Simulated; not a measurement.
## Pb2C (model cell, started as cuprite): phonons and vibrational spectra

How does Pb2C (model cell, started as cuprite) vibrate, and is this structure a minimum?

Calculated with an electronic-structure code; DFT PBEsol, scalar-relativistic, plane waves, PAW.

The structure was built from a prototype and need not be the compound's stable phase.

### Step 1. Starting point

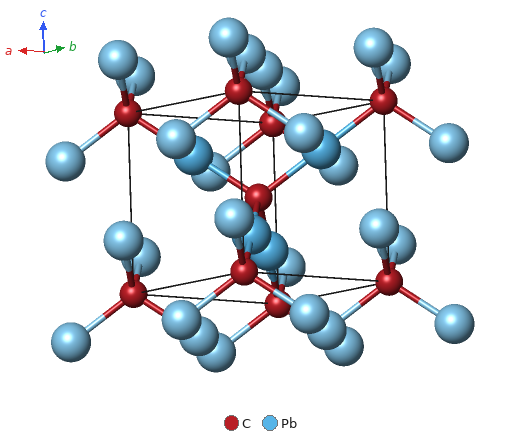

Start, viewed from a free direction; carbon red, lead blue. Some periodic images of atoms are drawn too.

### Step 2. Relaxation

The cell and atoms are relaxed, since residual forces and stress would shift the frequencies.

The input, input.yaml:

```yaml
crystal:
  lattice:
    - [5.46681, 0.0, 0.0]
    - [0.0, 5.46681, 0.0]
    - [0.0, 0.0, 5.46681]
  atoms:
    - { symbol: C, position: [0.0, 0.0, 0.0] }
    - { symbol: C, position: [0.5, 0.5, 0.5] }
    - { symbol: Pb, position: [0.25, 0.25, 0.25] }
    - { symbol: Pb, position: [0.75, 0.75, 0.25] }
    - { symbol: Pb, position: [0.75, 0.25, 0.75] }
    - { symbol: Pb, position: [0.25, 0.75, 0.75] }
kpoints:
  mp_grid: { grid: [6, 6, 6] }
hamiltonian:
  xc: pbesol
scf:
  occupations: { method: gaussian, width: 0.1 }
output:
  forces: true
  stress: true
  eigenvalues: true
relax:
  adjacent_minimum: "off"
  f_tol: 0.005
  max_steps: 80
  cell: { stress_tol: 0.05 }
```

On the command line:

```sh
> dft run input.yaml --threads 8 --pin off --max-ram 14336MiB --backend cpu --events-out ev --progress --plain --runs-dir out
```

Numbers of over 12 decimals in the logs are rounded to 6 here.

The log of the run:

```text
Engine: dft, aarch64-unknown-linux-gnu
Pseudopotentials: kind: paw
Pseudopotential: C, paw, valence charge 4, recommended cutoff 420 eV (normal), C.paw
Pseudopotential: Pb, paw, valence charge 14, recommended cutoff 420 eV (normal), Pb.paw
Functional definition: PBEsol
  exchange = pbesol_x
  correlation = pbesol_c
Crystal: 6 atoms, lattice volume = 163.381 Å³
Basis set: ecut = 420 eV, 3191 PW (Γ), exchange–correlation on 80×80×80 points (8 copies of the dense FFT grid, shifted against one another)
Bands: 39, of which v1, the nominal top of the filled ones, is band 32 counted from 1 (31 counted from 0)
Symmetry: 48 space group operations
Space group: Pn-3m (ITA 224), of the structure as read, at distance tolerance 5.5e-5 Å
k-points: 20 of 216
Non-local potential: C, projectors of the file, l = 0: 2, l = 1: 2, l = 2: 1
Non-local potential: Pb, projectors of the file, l = 0: 2, l = 1: 2, l = 2: 2, l = 3: 2
PAW form: soft (Blöchl's): semilocal exchange-correlation on the pseudo side does not see the compensation charge
PAW frozen core: C, regenerated for the run's functional, and the local potential with it (the file was generated under x = pbe(κ = 0.804, μ = 0.219515), c = pbe(β = 0.066725))
PAW frozen core: Pb, regenerated for the run's functional, and the local potential with it (the file was generated under x = pbe(κ = 0.804, μ = 0.219515), c = pbe(β = 0.066725))
PAW one-centre angular grid: C, 110 points (default); XC on 64 Gauss nodes
PAW one-centre angular grid: Pb, 590 points (default); XC on 64 Gauss nodes
Initial density: superposition of atomic densities (neutral atoms: chi_scale 0, normalization atom), corrected by the library's trained network
Initial wavefunctions: pseudopotential atomic-orbital guess
Functional: x = pbesol(κ = 0.804, μ = 0.123457), c = pbesol(β = 0.046)
SCF iter   1: F=—  HF=-47504.117979 eV  |F-HF|=—  |Δ(HF+E_count)|=         —  Δρ=1.09e-2  dr2=3.87e-1  ethr=1.77e-3  ⟨swp⟩=9.2  Hψ=3688  notcnv=0
preconditioner: auto → Kerker (q_TF=auto, 2.334 Å⁻¹)  [metal: Δε(μ)=0.020 eV  Ē_g=14.387 eV  σ=0.100 eV  W_gap=0.11  n_scr=32 (ndim 8)  ℏωp=23.2 eV  f_vac=0.000  D(μ)=5.20/eV (n_scr^D=32)]
SCF iter   2: F=—  HF=-47504.061326 eV  |F-HF|=—  |Δ(HF+E_count)|=   5.67e-2  Δρ=4.50e-3  dr2=7.46e-2  ethr=6.04e-4  ⟨swp⟩=1.9  Hψ=996  notcnv=0  defer=2
SCF iter   3: F=—  HF=-47504.048494 eV  |F-HF|=—  |Δ(HF+E_count)|=   1.28e-2  Δρ=6.90e-4  dr2=8.06e-4  ethr=1.17e-4  ⟨swp⟩=2.0  Hψ=922  notcnv=0  defer=2
SCF iter   4: F=—  HF=-47504.048541 eV  |F-HF|=—  |Δ(HF+E_count)|=   4.75e-5  Δρ=1.15e-4  dr2=2.15e-5  ethr=1.26e-6  ⟨swp⟩=2.1  Hψ=987  notcnv=0  defer=2
SCF iter   5: F=—  HF=-47504.048566 eV  |F-HF|=—  |Δ(HF+E_count)|=   2.45e-5  Δρ=3.71e-5  dr2=2.90e-6  ethr=3.37e-8  ⟨swp⟩=2.8  Hψ=1404  notcnv=0  defer=7
SCF iter   6: F=-47504.048566 eV  HF=-47504.048566 eV  |F-HF|=1.53e-9  |Δ(HF+E_count)|=   4.81e-7  Δρ=5.56e-6  dr2=4.94e-8  ethr=1.56e-10  ⟨swp⟩=10.6  Hψ=4342  notcnv=0
SCF 1 converged in 6 iterations: F = -47504.048566 eV  dr2 = 4.94e-8
  greatest PAW one-centre occupation: 0.979 electrons in one spin orbital (limit 2), on the Pb atom at site 4 (counted from 0), in its partial waves of l = 2
relax step   1: F+E_penalty+E_count = -47504.04856603 eV  Δ(F+E_penalty+E_count) = +0.000e0 eV  max|allowed force component| = 3.855e-18 eV/Å  Δτ_max = 0.0000 Å  P = -3.126 GPa  Ω = 163.381 Å³  (6 SCF iters, dr2 threshold 1.00e-7 eV, accepted)
Crystal: 6 atoms, lattice volume = 146.819 Å³
Basis set: ecut = 420 eV, 2897 PW (Γ), exchange–correlation on 80×80×80 points (8 copies of the dense FFT grid, shifted against one another)
Initial density: handed on by an earlier stage of this run
Initial wavefunctions: those handed on with the density
iter 1 solved again at ethr=2.70e-4 eV; its pass at ethr=3.10e-3 eV (dr2=1.73e-1 eV) is discarded
SCF iter   1: F=—  HF=-47504.220348 eV  |F-HF|=—  |Δ(HF+E_count)|=         —  Δρ=8.61e-3  dr2=1.79e-1  ethr=2.70e-4  ⟨swp⟩=1.2  Hψ=4871  notcnv=0
preconditioner: auto → Kerker (q_TF=auto, 2.376 Å⁻¹)  [metal: Δε(μ)=0.025 eV  Ē_g=14.640 eV  σ=0.100 eV  W_gap=0.14  n_scr=26 (ndim 8)  ℏωp=24.5 eV  f_vac=0.000  D(μ)=4.49/eV (n_scr^D=26)]
SCF iter   2: F=—  HF=-47504.192376 eV  |F-HF|=—  |Δ(HF+E_count)|=   2.80e-2  Δρ=4.06e-3  dr2=3.82e-2  ethr=2.70e-4  ⟨swp⟩=1.9  Hψ=860  notcnv=0
SCF iter   3: F=—  HF=-47504.186029 eV  |F-HF|=—  |Δ(HF+E_count)|=   6.35e-3  Δρ=7.20e-4  dr2=5.30e-4  ethr=5.97e-5  ⟨swp⟩=2.0  Hψ=940  notcnv=0
SCF iter   4: F=—  HF=-47504.186135 eV  |F-HF|=—  |Δ(HF+E_count)|=   1.06e-4  Δρ=1.71e-4  dr2=5.89e-5  ethr=8.28e-7  ⟨swp⟩=2.1  Hψ=1022  notcnv=0
SCF iter   5: F=—  HF=-47504.186138 eV  |F-HF|=—  |Δ(HF+E_count)|=   3.75e-6  Δρ=5.78e-5  dr2=1.00e-5  ethr=9.21e-8  ⟨swp⟩=2.0  Hψ=1010  notcnv=0
SCF iter   6: F=-47504.186138 eV  HF=-47504.186138 eV  |F-HF|=1.78e-7  |Δ(HF+E_count)|=   5.95e-7  Δρ=1.36e-5  dr2=5.09e-7  ethr=9.37e-10  ⟨swp⟩=7.2  Hψ=4014  notcnv=0
SCF 2 converged in 6 iterations: F = -47504.186138 eV  dr2 = 5.09e-7
  greatest PAW one-centre occupation: 0.979 electrons in one spin orbital (limit 2), on the Pb atom at site 5 (counted from 0), in its partial waves of l = 2
relax step   2: F+E_penalty+E_count = -47504.18613761 eV  Δ(F+E_penalty+E_count) = -1.376e-1 eV  max|allowed force component| = 9.252e-17 eV/Å  Δτ_max = 0.0000 Å  P = +1.034 GPa  Ω = 146.819 Å³  energy of the carried Pulay correction = +7.482e-3 eV  (6 SCF iters, dr2 threshold 6.00e-7 eV, accepted)
Crystal: 6 atoms, lattice volume = 150.613 Å³
Basis set: ecut = 420 eV, 2945 PW (Γ), exchange–correlation on 80×80×80 points (8 copies of the dense FFT grid, shifted against one another)
iter 1 solved again at ethr=1.92e-5 eV; its pass at ethr=3.10e-3 eV (dr2=1.23e-2 eV) is discarded
SCF iter   1: F=—  HF=-47504.196886 eV  |F-HF|=—  |Δ(HF+E_count)|=         —  Δρ=2.31e-3  dr2=1.35e-2  ethr=1.92e-5  ⟨swp⟩=2.0  Hψ=4499  notcnv=0
preconditioner: auto → Kerker (q_TF=auto, 2.366 Å⁻¹)  [metal: Δε(μ)=0.037 eV  Ē_g=14.642 eV  σ=0.100 eV  W_gap=0.20  n_scr=32 (ndim 8)  ℏωp=24.2 eV  f_vac=0.000  D(μ)=4.42/eV (n_scr^D=26)]
SCF iter   2: F=—  HF=-47504.194771 eV  |F-HF|=—  |Δ(HF+E_count)|=   2.11e-3  Δρ=1.05e-3  dr2=2.69e-3  ethr=1.92e-5  ⟨swp⟩=1.9  Hψ=825  notcnv=0
SCF iter   3: F=—  HF=-47504.194298 eV  |F-HF|=—  |Δ(HF+E_count)|=   4.73e-4  Δρ=1.88e-4  dr2=3.58e-5  ethr=4.20e-6  ⟨swp⟩=2.0  Hψ=943  notcnv=0
SCF iter   4: F=—  HF=-47504.194307 eV  |F-HF|=—  |Δ(HF+E_count)|=   8.45e-6  Δρ=3.75e-5  dr2=3.07e-6  ethr=5.60e-8  ⟨swp⟩=2.0  Hψ=1045  notcnv=0
iter 5 did not close the SCF: its close was put off for the readings that it lacked (scf_convergence_deferred on its scf_iter line)
SCF iter   5: F=-47504.194307 eV  HF=-47504.194307 eV  |F-HF|=2.43e-7  |Δ(HF+E_count)|=   4.23e-7  Δρ=1.22e-5  dr2=4.89e-7  ethr=4.79e-9  ⟨swp⟩=2.1  Hψ=1098  notcnv=0
SCF iter   6: F=-47504.194307 eV  HF=-47504.194307 eV  |F-HF|=4.07e-9  |Δ(HF+E_count)|=   3.91e-8  Δρ=3.21e-6  dr2=2.74e-8  ethr=7.64e-10  ⟨swp⟩=5.3  Hψ=3547  notcnv=0
SCF 3 converged in 6 iterations: F = -47504.194307 eV  dr2 = 2.74e-8
  greatest PAW one-centre occupation: 0.979 electrons in one spin orbital (limit 2), on the Pb atom at site 3 (counted from 0), in its partial waves of l = 2
relax step   3: F+E_penalty+E_count = -47504.19430703 eV  Δ(F+E_penalty+E_count) = -8.169e-3 eV  max|allowed force component| = 1.735e-17 eV/Å  Δτ_max = 0.0000 Å  P = -0.163 GPa  Ω = 150.613 Å³  energy of the carried Pulay correction = +5.698e-3 eV  (6 SCF iters, dr2 threshold 6.00e-7 eV, accepted)
[...]
relax step   4: F+E_penalty+E_count = -47504.19483242 eV  Δ(F+E_penalty+E_count) = -5.254e-4 eV  max|allowed force component| = 1.889e-17 eV/Å  Δτ_max = 0.0000 Å  P = -0.007 GPa  Ω = 150.086 Å³  energy of the carried Pulay correction = +5.943e-3 eV  (6 SCF iters, dr2 threshold 6.61e-8 eV, accepted)
Basis set: ecut = 420 eV, 2945 PW (Γ), exchange–correlation on 72×72×72 points (8 copies of the dense FFT grid, shifted against one another)
Initial wavefunctions: pseudopotential atomic-orbital guess (no wavefunctions were taken with the density)
iter 1 solved again at ethr=2.57e-7 eV; its pass at ethr=3.10e-3 eV (dr2=1.65e-4 eV) is discarded
SCF iter   1: F=—  HF=-47504.190516 eV  |F-HF|=—  |Δ(HF+E_count)|=         —  Δρ=1.51e-4  dr2=7.28e-6  ethr=2.57e-7  ⟨swp⟩=4.2  Hψ=6138  notcnv=0
preconditioner: auto → Kerker (q_TF=auto, 2.367 Å⁻¹)  [metal: Δε(μ)=0.038 eV  Ē_g=14.634 eV  σ=0.100 eV  W_gap=0.21  n_scr=32 (ndim 8)  ℏωp=24.2 eV  f_vac=0.000  D(μ)=4.54/eV (n_scr^D=26)]
SCF iter   2: F=—  HF=-47504.190569 eV  |F-HF|=—  |Δ(HF+E_count)|=   5.29e-5  Δρ=7.76e-5  dr2=1.50e-6  ethr=1.14e-8  ⟨swp⟩=2.4  Hψ=1095  notcnv=0
SCF iter   3: F=—  HF=-47504.190562 eV  |F-HF|=—  |Δ(HF+E_count)|=   6.52e-6  Δρ=9.45e-6  dr2=3.04e-8  ethr=2.35e-9  ⟨swp⟩=3.0  Hψ=1482  notcnv=0
SCF iter   4: F=—  HF=-47504.190562 eV  |F-HF|=—  |Δ(HF+E_count)|=   2.79e-8  Δρ=5.49e-7  dr2=4.81e-10  ethr=4.75e-11  ⟨swp⟩=2.0  Hψ=1022  notcnv=0
iter 5 did not close the SCF: its close was put off for the readings that it lacked (scf_convergence_deferred on its scf_iter line)
SCF iter   5: F=-47504.190562 eV  HF=-47504.190562 eV  |F-HF|=7.28e-12  |Δ(HF+E_count)|=  1.67e-10  Δρ=1.89e-7  dr2=3.28e-11  ethr=1.00e-12  ⟨swp⟩=2.1  Hψ=1423  notcnv=0
SCF iter   6: F=-47504.190562 eV  HF=-47504.190562 eV  |F-HF|=1.46e-11  |Δ(HF+E_count)|=  7.28e-12  Δρ=4.12e-8  dr2=4.53e-12  ethr=1.00e-12  ⟨swp⟩=6.8  Hψ=3226  notcnv=0
SCF 5 converged in 6 iterations: F = -47504.190562 eV  dr2 = 4.53e-12
relax step   5: F+E_penalty+E_count = -47504.19056224 eV  Δ(F+E_penalty+E_count) = +4.270e-3 eV  max|allowed force component| = 1.850e-17 eV/Å  Δτ_max = 0.0000 Å  P = -0.045 GPa  Ω = 150.086 Å³  stress off target by 4.52e-2 GPa  SCF on the basis re-selected at this cell (its energy is not comparable with the rows above)  (6 SCF iters)
basis re-selected at this cell: Δ(F+E_penalty+E_count) = +4.270e-3 eV, ΔP = -0.038 GPa vs the last step (what re-selecting the basis moved, of the pressure what is left beyond the Pulay correction that the steps carried, after the strain that the cell walked since its last selection, with what the two solves' SCF thresholds leave and, on support functions, any second-order correction that the steps lacked; it is no measure of the basis error at this ecutwfc). The dense FFT grid was sized anew with the basis: this SCF ran on 36×36×36 points, the steps before it on 40×40×40, so part of this shift can come from that change (see relax.cell in the input reference). [rest of the remark cut]
SCF converged after 6 iterations
Free energy (F): -47504.190562 eV
Harris-Foulkes:  -47504.190562 eV  (|F-HF|=1.46e-11)
Internal energy: -47504.167864 eV  (E = F + TS)
E sigma→0 (E₀):  -47504.179213 eV
Entropy (-TS):   -0.022698 eV (-3.783 meV/atom)
Fermi energy:    9.040736 eV
--- Per-component energies (eV) ---
  E_band       = -223.378561
  E_kinetic    = 1321.020952
  E_local      = -4669.513123  (includes V_loc(G=0)·N_el)
  E_nonlocal   = 1465.538193
  E_hartree    = 1832.377117
  E_xc         = -964.225827
  E_vxc        = -640.676325  (∫ρ·V_xc dr)
  E_paw        = -41218.640190  (= ΣΔE_a)
  E_vpaw       = -1364.502774  (= ΣTr[D̂ρ^β])
  E_aug_tail   = 0.000179  (compensation charges beyond the density's cutoff)
  E_ewald      = -5271.015832
  E_core_change = 0.290667  (= ΣΔE_core)
  E_smearing   = -0.022698  (= −TS)
  E_closure    = 0.000000  (closes the sum)
  Σ components = -47504.190562   (vs F -47504.190562, Δ=0.00e0)
--- Forces (eV/Å), atoms counted from 1 ---
  atom   1  C      0.00000000     0.00000000     0.00000000
  atom   2  C     -0.00000000    -0.00000000    -0.00000000
  atom   3  Pb     0.00000000    -0.00000000    -0.00000000
  atom   4  Pb    -0.00000000    -0.00000000    -0.00000000
  atom   5  Pb     0.00000000     0.00000000     0.00000000
  atom   6  Pb     0.00000000     0.00000000     0.00000000
  max |Σ_I F_I| component: 1.39e-27 eV/Å
--- Stress (GPa, compression-positive) ---
       -0.045241       0.000000       0.000000
        0.000000      -0.045241       0.000000
        0.000000       0.000000      -0.045241
  P = ⅓ Tr σ = -0.0452 GPa (-0.452 kbar)
--- Band table (eV; the first three rows and the last of 20) ---
  k-point 0: bands = [... 28 lower, 5.5941, 6.4666, 6.4666, 10.4360, 10.4360, 10.4360, 10.8566, 10.8566, ... 3 higher]
  k-point 1: bands = [... 28 lower, 6.4343, 6.6451, 6.9510, 9.8824, 9.8824, 10.2301, 10.2347, 11.2568, ... 3 higher]
  k-point 2: bands = [... 28 lower, 7.1695, 7.5942, 8.1877, 9.0827, 9.4938, 9.4938, 9.6195, 11.0565, ... 3 higher]
  k-point 19: bands = [... 28 lower, 6.7307, 8.7475, 8.7475, 8.7475, 10.2752, 10.2752, 10.2752, 12.4925, ... 3 higher]
--- Relaxed structure (4 steps of the walk, 4 accepted, 1 SCFs on fresh bases) ---
  F+E_penalty+E_count = -47504.19056224 eV   max|allowed force component| = 1.850e-17 eV/Å   (the final SCF, on the basis selected at the relaxed cell)
  cell:  # Å, volume = 150.0857 Å³
    - [5.314304, 0, 0]
    - [0, 5.314304, 0.0]
    - [0, 0.0, 5.314304]
  atoms:
    - { symbol: C, position: [0, 0, 0] }
    - { symbol: C, position: [0.500000, 0.500000, 0.500000] }
    - { symbol: Pb, position: [0.250000, 0.250000, 0.250000] }
    - { symbol: Pb, position: [0.750000, 0.750000, 0.250000] }
    - { symbol: Pb, position: [0.750000, 0.250000, 0.750000] }
    - { symbol: Pb, position: [0.250000, 0.750000, 0.750000] }
```

It took 6.1 s on 8 threads of Arm Neoverse V2, shared host; peak memory 0.67 GiB.

Relaxation path:

```
step  energy less that of the first step (eV)  largest force component (eV/Å)  pressure (GPa)  volume (Å³)
   1                                   0.0000                          0.0000           -3.13       163.38
   2                                  -0.1376                          0.0000            1.03       146.82
   3                                  -0.1457                          0.0000           -0.16       150.61
   4                                  -0.1463                          0.0000           -0.01       150.09
  5*                                  -0.1420                          0.0000           -0.05       150.09
```

Relaxation steps marked * repeat the geometry before them on a plane-wave basis chosen anew for their cell, so energy and pressure can jump there.

The run keeps the 48 symmetry operations that it works with, so distortions that break them were not tested.

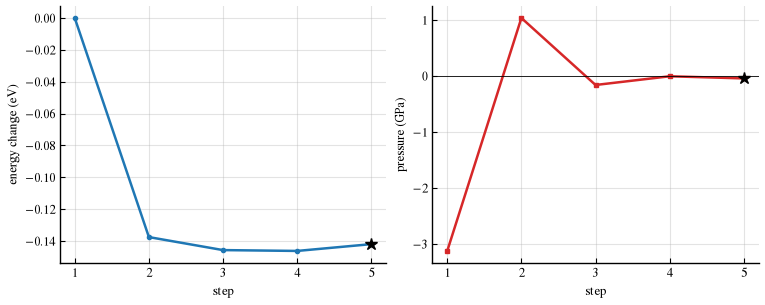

Energy and pressure along the relaxation. Stars mark steps on a basis chosen anew.

```csv
"conventional cell, symmetrised",before,after,change
a (Å),5.467,5.314,-2.8 %
b (Å),5.467,5.314,-2.8 %
c (Å),5.467,5.314,-2.8 %
volume (Å³/atom),27.23,25.01,-8.1 %
```

The relaxed structure:

```xyz
6
Lattice="5.3143 0.0000 0.0000 0.0000 5.3143 0.0000 0.0000 0.0000 5.3143" Properties=species:S:1:pos:R:3 pbc="T T T"
C     0.0000    0.0000    0.0000
C     2.6572    2.6572    2.6572
Pb    1.3286    1.3286    1.3286
Pb    3.9857    3.9857    1.3286
Pb    3.9857    1.3286    3.9857
Pb    1.3286    3.9857    3.9857
```

Numbers from this step:

```yaml
pressure: -0.04524 GPa
volume_per_atom: 25.01 Å³
gap_on_the_k_mesh: 0 eV
```

In this step the volume went from 27.23 to 25.01 Å³/atom.

### Step 3. Relaxation

The relaxation is repeated from its end on the same settings, as a check that it has come to rest.

input.yaml: that of step 2 with these lines changed.

```diff
@@ -2,5 +2,5 @@
   lattice:
-    - [5.46681, 0.0, 0.0]
-    - [0.0, 5.46681, 0.0]
-    - [0.0, 0.0, 5.46681]
+    - [5.3143041857, 0.0, 0.0]
+    - [0.0, 5.3143041857, 0.0]
+    - [0.0, 0.0, 5.3143041857]
   atoms:
@@ -22,2 +22,6 @@
   eigenvalues: true
+  write_density: true
+  write_potential: true
+  elf: true
+  volumetric_format: npy
 relax:
```

The log of the run:

```text
[...]
Crystal: 6 atoms, lattice volume = 150.086 Å³
Basis set: ecut = 420 eV, 2945 PW (Γ), exchange–correlation on 72×72×72 points (8 copies of the dense FFT grid, shifted against one another)
Bands: 39, of which v1, the nominal top of the filled ones, is band 32 counted from 1 (31 counted from 0)
Symmetry: 48 space group operations
[...]
k-points: 20 of 216
[...]
cell:  # Å, volume = 150.0857 Å³
    - [5.3143041857, 0.0, 0.0]
    - [0.0, 5.3143041857, 0.0]
    - [0.0, 0.0, 5.3143041857]
  atoms:
    - { symbol: C, position: [0.0, 0.0, 0.0] }
    - { symbol: C, position: [0.500000, 0.500000, 0.500000] }
    - { symbol: Pb, position: [0.250000, 0.250000, 0.250000] }
    - { symbol: Pb, position: [0.75, 0.75, 0.250000] }
    - { symbol: Pb, position: [0.75, 0.250000, 0.75] }
    - { symbol: Pb, position: [0.250000, 0.75, 0.75] }
[key lines of the parts left out:]
SCF converged after 9 iterations
Free energy (F): -47504.190562 eV
Fermi energy:    9.040735 eV
P = ⅓ Tr σ = -0.0452 GPa (-0.452 kbar)
```

The job ended after 2.9 s (8 threads; peak memory 0.64 GiB; 20 s of CPU time).

Little changed from the start: no atom moved by 0.005 Å and no cell edge by 0.1 %.

In this step the volume went from 25.01 to 25.01 Å³/atom.

### Step 4. Tight relaxation

Phonons need a cell at rest on their own settings, so the relaxation is repeated with tight tolerances on forces and stress on the k mesh and occupations of the first response run.

input.yaml, the sections that differ from step 3:

```yaml
scf:
  occupations: { method: methfessel_paxton, width: 0.15 }
output:
  forces: true
  stress: true
  eigenvalues: true
relax:
  adjacent_minimum: "off"
  f_tol: 0.001
  max_steps: 60
  cell: { stress_tol: 0.01 }
# crystal, kpoints, hamiltonian: as in step 3
```

The log of the run:

```text
[...]
Crystal: 6 atoms, lattice volume = 150.086 Å³
Basis set: ecut = 420 eV, 2945 PW (Γ), exchange–correlation on 72×72×72 points (8 copies of the dense FFT grid, shifted against one another)
Bands: 39, of which v1, the nominal top of the filled ones, is band 32 counted from 1 (31 counted from 0)
Symmetry: 48 space group operations
[...]
k-points: 20 of 216
[...]
cell:  # Å, volume = 149.9004 Å³
    - [5.312117, 0, 0]
    - [0, 5.312117, 0.0]
    - [0.0, 0.0, 5.312117]
  atoms:
    - { symbol: C, position: [0, 0, 0] }
    - { symbol: C, position: [0.5, 0.5, 0.5] }
    - { symbol: Pb, position: [0.25, 0.25, 0.25] }
    - { symbol: Pb, position: [0.750000, 0.750000, 0.25] }
    - { symbol: Pb, position: [0.750000, 0.25, 0.750000] }
    - { symbol: Pb, position: [0.25, 0.750000, 0.750000] }
[key lines of the parts left out:]
SCF converged after 5 iterations
Free energy (F): -47504.182598 eV
Fermi energy:    9.055357 eV
P = ⅓ Tr σ = -0.0009 GPa (-0.009 kbar)
```

Elapsed: 4.4 s, on 8 threads; peak memory 0.64 GiB; 31 s of CPU time.

Little changed from the start: no atom moved by 0.005 Å and no cell edge by 0.1 %.

This step gave:

```
pressure        : -8.63e-4 GPa
volume per atom : 24.98 Å³
```

The forces vanish by symmetry and the pressure is -0.001 GPa, within the tolerances set. The cell now holds 24.98 Å³/atom.

[end of part 1 of 2]

[Logs are printed without paths, hosts, clocks, repeated set-up lines and the standing remarks that a program may print on its own settings, such as how far it seeks lower states.]

[Hosts, paths, dates, database ids (printed as entryN), source tags and the programs' standing remarks are cut or masked in the printed files.]
